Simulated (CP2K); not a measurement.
# Inner-shell spectrum of methyloxirane, part 3 of 3

Aim: the absorption lines of gas-phase methyloxirane (C K edge), atom by atom, and how they depend on functional, basis and the core-level correction.

CP2K 2026.2; core excitations of methyloxirane by linear-response TDDFT with core-valence separation.

So far. Step 4 (GW2X correction, C K edge): Against PBEh(45%) in aug-cc-pVDZ, the leading lines move by +6.49 eV (C1, to 290.29), +6.14 eV (C2, to 291.21) and +6.33 eV (C3, to 290.95). Step 6 (Another basis, C K edge): Against PBEh(45%) in aug-cc-pVDZ, the leading lines move by +0.51 eV (C1, to 284.31), -0.27 eV (C2, to 284.80) and -0.14 eV (C3, to 284.48); the strength of C1's goes from 0.0072 to 0.0147. The next line of C1 over the strength cut lies 0.50 eV higher, against 0.71.

## 7. Scalar relativity, C K edge

Level of this step: core excitations by linear-response TDDFT with core-valence separation, all-electron GAPW, PBEh(45%) (CP2K).

Changed: relativity from none to ZORA.

Contents of run.inp:

```
&GLOBAL
  PROJECT mol
  RUN_TYPE ENERGY
  PRINT_LEVEL LOW
  PREFERRED_DIAG_LIBRARY SCALAPACK
&END GLOBAL
&FORCE_EVAL
  &DFT
    BASIS_SET_FILE_NAME EMSL_BASIS_SETS
    POTENTIAL_FILE_NAME POTENTIAL
    AUTO_BASIS RI_XAS MEDIUM
    CHARGE 0
    &MGRID
      CUTOFF 300
      REL_CUTOFF 50
      NGRIDS 5
    &END MGRID
    &QS
      METHOD GAPW
    &END QS
    &POISSON
      PERIODIC NONE
      PSOLVER WAVELET
    &END POISSON
    &SCF
      SCF_GUESS ATOMIC
      EPS_SCF 1.0E-07
      MAX_SCF 60
    &END SCF
    &RELATIVISTIC
      METHOD ZORA
      ZORA_TYPE MP
      TRANSFORMATION ATOM
    &END RELATIVISTIC
    &XC
      &XC_FUNCTIONAL
        &HYB_GGA_XC_PBEH
          _BETA 0.45
        &END HYB_GGA_XC_PBEH
      &END XC_FUNCTIONAL
      &HF
        FRACTION 0.45
        &MEMORY
          MAX_MEMORY 4800
        &END MEMORY
      &END HF
    &END XC
    &XAS_TDP
      &DONOR_STATES
        DEFINE_EXCITED BY_INDEX
        ATOM_LIST 1 2 3
        STATE_TYPES 1s 1s 1s
        N_SEARCH 4
        LOCALIZE
      &END DONOR_STATES
      TAMM_DANCOFF T
      N_EXCITED 30
      GRID C 150 200
      &KERNEL
        RI_REGION 3
        &XC_FUNCTIONAL
          &HYB_GGA_XC_PBEH
            _BETA 0.45
          &END HYB_GGA_XC_PBEH
        &END XC_FUNCTIONAL
        &EXACT_EXCHANGE
          FRACTION 0.45
        &END EXACT_EXCHANGE
      &END KERNEL
    &END XAS_TDP
    &LOCALIZE
    &END LOCALIZE
  &END DFT
  &SUBSYS
    &CELL
      ABC 12 12 12
      PERIODIC NONE
    &END CELL
    &TOPOLOGY
      &CENTER_COORDINATES
      &END CENTER_COORDINATES
    &END TOPOLOGY
    &COORD
      C    -1.200883   -0.067522    0.372709
      C     0.051417    0.455129   -0.274275
      C     1.305536   -0.316831   -0.309470
      O     1.149433    0.785814    0.620898
      H    -0.950400   -0.762325    1.185079
      H    -1.792144    0.757497    0.794519
      H    -1.829835   -0.594568   -0.359625
      H    -0.094153    1.198007   -1.067319
      H     1.331852   -1.310260    0.149152
      H     2.029176   -0.144941   -1.111669
    &END COORD
    &KIND C
      BASIS_SET aug-cc-pVDZ
      POTENTIAL ALL
    &END KIND
    &KIND O
      BASIS_SET aug-cc-pVDZ
      POTENTIAL ALL
    &END KIND
    &KIND H
      BASIS_SET aug-cc-pVDZ
      POTENTIAL ALL
    &END KIND
  &END SUBSYS
&END FORCE_EVAL
```

Run with:

```console
> OMP_NUM_THREADS=2 cp2k.psmp -i run.inp -o run.out
```

Numbers of over 12 decimals in the logs are rounded to 6 here.

What it wrote:

```text
 [... SCF ...]
 Total energy:                                              -193.060235
 [...]
  # Start of calculations for donor state of type 1s for atom   2 of kind C
    The following localized MO(s) have been associated with the donor state(s)
    based on the overlap with the components of a minimal STO basis:
                                             Spin   MO index     overlap(sum)
                                                1          2          0.98037
[...]
Mulliken population analysis retricted to the associated MO(s) yields:
                                                  Spin  MO index     charge
                                                     1         4      0.983
    Calculations done:
    First singlet XAS excitation energy (eV):                284.101353
  !===========================================================================!
  !     End of TDDFPT driven X-rays absorption spectroscopy calculations      !
  !===========================================================================!
 ENERGY| Total FORCE_EVAL ( QS ) energy [hartree]           -193.060235
```

Run time: 47 s. Hardware: 2 threads of Arm Neoverse V2, shared host; peak memory 1.4 GiB.

Against PBEh(45%) in aug-cc-pVDZ, the leading lines move by +0.30 eV (C1, to 284.10), +0.29 eV (C2, to 285.36) and +0.31 eV (C3, to 284.93).

## 8. Another input, C K edge

In this try the input is made faulty on purpose, to show what that does.

Contents of run.inp:

```
&GLOBAL
  PROJECT mol
  RUN_TYPE ENERGY
  PRINT_LEVEL LOW
  PREFERRED_DIAG_LIBRARY SCALAPACK
&END GLOBAL
&FORCE_EVAL
  &DFT
    BASIS_SET_FILE_NAME EMSL_BASIS_SETS
    POTENTIAL_FILE_NAME POTENTIAL
    AUTO_BASIS RI_XAS MEDIUM
    CHARGE 0
    &MGRID
      CUTOFF 300
      REL_CUTOFF 50
      NGRIDS 5
    &END MGRID
    &QS
      METHOD GAPW
    &END QS
    &POISSON
      PERIODIC NONE
      PSOLVER WAVELET
    &END POISSON
    &SCF
      SCF_GUESS ATOMIC
      EPS_SCF 1.0E-07
      MAX_SCF 60
    &END SCF
    &XC
      &XC_FUNCTIONAL
        &HYB_GGA_XC_PBEH
          _BETA 0.45
        &END HYB_GGA_XC_PBEH
      &END XC_FUNCTIONAL
      &HF
        FRACTION 0.45
        &MEMORY
          MAX_MEMORY 4800
        &END MEMORY
      &END HF
    &END XC
    &XAS_TDP
      &DONOR_STATES
        DEFINE_EXCITED BY_INDEX
        ATOM_LIST 1 2 3
        STATE_TYPES 1s 1s 1s
        N_SEARCH 4
        LOCALIZE
      &END DONOR_STATES
      TAMM_DANCOFF T
      N_EXCITED 30
      GRID C 150 200
      &KERNEL
        RI_REGION 3
        &XC_FUNCTIONAL
          &HYB_GGA_XC_PBEH
            _BETA 0.45
          &END HYB_GGA_XC_PBEH
        &END XC_FUNCTIONAL
        &EXACT_EXCHANGE
          FRACTION 0.45
        &END EXACT_EXCHANGE
      &END KERNEL
    &END XAS_TDP
    &LOCALIZE
    &END LOCALIZE
  &END DFT
  &SUBSYS
    &CELL
      ABC 12 12 12
      PERIODIC NONE
    &END CELL
    &TOPOLOGY
      &CENTER_COORDINATES
      &END CENTER_COORDINATES
    &END TOPOLOGY
    &COORD
      C    -1.200883   -0.067522    0.372709
      C     0.051417    0.455129   -0.274275
      C     1.305536   -0.316831   -0.309470
      O     1.149433    0.785814    0.620898
      H    -0.950400   -0.762325    1.185079
      H    -1.792144    0.757497    0.794519
      H    -1.829835   -0.594568   -0.359625
      H    -0.094153    1.198007   -1.067319
      H     1.331852   -1.310260    0.149152
      H     2.029176   -0.144941   -1.111669
    &END COORD
    &KIND C
      BASIS_SET 3-21G*
      POTENTIAL ALL
    &END KIND
    &KIND O
      BASIS_SET 3-21G*
      POTENTIAL ALL
    &END KIND
    &KIND H
      BASIS_SET 3-21G*
      POTENTIAL ALL
    &END KIND
  &END SUBSYS
&END FORCE_EVAL
```

What it wrote:

```text
 [... SCF ...]
 Total energy:                                              -191.827920
 [...]
  # Start of calculations for donor state of type 1s for atom   2 of kind C
    The following localized MO(s) have been associated with the donor state(s)
    based on the overlap with the components of a minimal STO basis:
                                             Spin   MO index     overlap(sum)
                                                1          2          0.99166
[...]
Mulliken population analysis retricted to the associated MO(s) yields:
                                                  Spin  MO index     charge
                                                     1         4      0.992
    Calculations done:
    First singlet XAS excitation energy (eV):                284.222875
  !===========================================================================!
  !     End of TDDFPT driven X-rays absorption spectroscopy calculations      !
  !===========================================================================!
 ENERGY| Total FORCE_EVAL ( QS ) energy [hartree]           -191.827920
```

The job ended after 21 s (2 threads; peak memory 1 GiB).

The input has a fault: the basis is far too small. Against PBEh(45%) in aug-cc-pVDZ, the leading lines move by +0.42 eV (C1, to 284.22), -1.14 eV (C2, to 283.93) and -1.03 eV (C3, to 283.59); the strength of C1's goes from 0.0072 to 0.0321, so the two may not be the same state. The next line of C1 over the strength cut lies 0.15 eV higher, against 0.71.

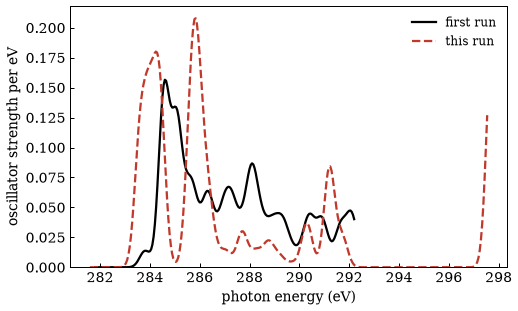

This run beside the first.

## 9. The C K edge level by level

| level | exact exchange (%) | C1 (eV) | C2 (eV) | C3 (eV) |
| --- | --- | --- | --- | --- |
| PBEh(45%) | 45 | 283.80 | 285.07 | 284.62 |
| PBEh(60%) | 60 | 289.11* | 288.97 | 288.63 |
| PBEh(45%) + GW2X | 45 | 290.29 | 291.21 | 290.95 |

Leading lines; a star marks one with a weaker line over the strength cut below it.

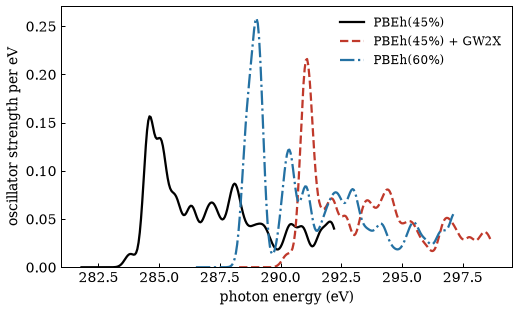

The spectrum at each level.

## 10. Outcome

- C 1s ionisation energy, PBEh(45%) + GW2X: C1 292.35, C2 293.63 and C3 293.58 eV
- C K edge, leading lines, PBEh(45%) + GW2X: C1 290.29 eV, C2 291.21 eV and C3 290.95 eV

ZORA raises the C K line by 0.30 eV in this basis. At PBEh(45%) + GW2X the leading lines run from C1 (bonded to C and 3 H) to C2 (bonded to 2 C, O and H) over 0.92 eV. Lines are vertical, at one geometry, with no vibrational structure. GW2X ionisation energies and lines can be off by 1 to 2 eV either way, and a good line position may hide errors that cancel. These values hold no scalar relativity, about 0.1 eV for C 1s. Rydberg lines, and the discretised continuum above threshold, depend on the basis and the box.

[Banner, clock and machine lines of the logs are left out without a mark of their own.]

[Logs are printed without paths, hosts, clocks, repeated set-up lines and the standing remarks that a program may print on its own settings, such as how far it seeks lower states.]

[Hosts, paths, dates, database ids (printed as entryN), source tags and the programs' standing remarks are cut or masked in the printed files.]
